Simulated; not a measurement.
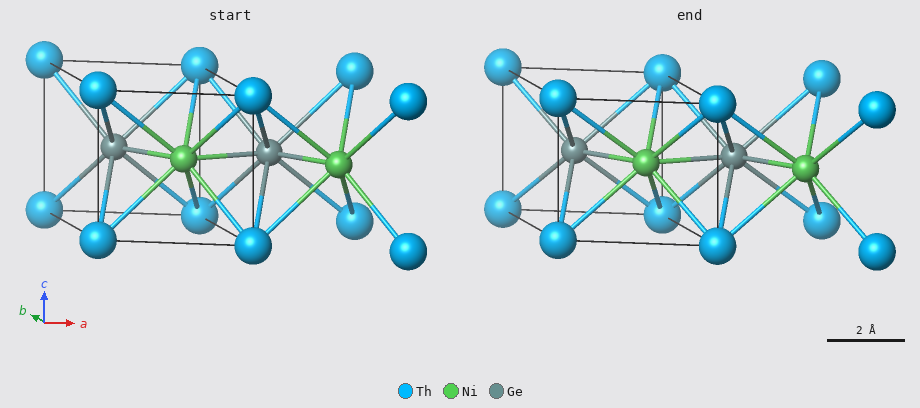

The structure of a crystal of ThNiGe (built on the BaPtSb type) (coarse preliminary run) before (left) and after (right) a relaxation, at one scale.

The picture is a ball-and-stick view of the cell of the calculation, repeated 2 × 1 × 1 with one cell outlined, seen slightly off an axis.

Case: volume 19.469 Å^3/atom.

Level of theory: DFT PBEsol, scalar-relativistic, plane waves, PAW. Settings: plane-wave cutoff 420 eV; k-point mesh 6 × 6 × 4; occupations gaussian; smearing width 0.05 eV; collinear spin; cell relaxed at fixed volume; force threshold 0.01 eV/Å; at most 40 steps.

What changed between the two?

Answer. The atoms keep their places relative to the cell (all moves are under 0.005 Å). The drawn cell changes at constant volume: a = b 4.109 → 4.223 Å (+2.8 %), c 3.995 → 3.781 Å (−5.4 %). Among the contacts that change: Ge–Ni 2.372 → 2.438 Å, Ni–Th 3.101 → 3.085 Å, Ge–Th 3.101 → 3.085 Å. The space group stays P-6m2 (No. 187). Over 2 accepted moves (3 points after the start) the energy falls by 1.3 meV per atom. All forces vanish by symmetry, so only the cell relaxes. Pressure: 0.10 GPa at the start and −1.08 GPa at the end. At 1 point the geometry stayed and the basis and grid were re-selected for the new cell (energy shift of less than 0.05 meV per atom at most each time). The program noted that the starting moments weren't kept.

Limits of the set-up: the k-point mesh is coarse for a cell with partly filled bands.

Timing: the PBEsol fixed-volume relaxation behind this (3 atoms in its input) took 12 s on 4 threads (processor not recorded). The program was a development build.
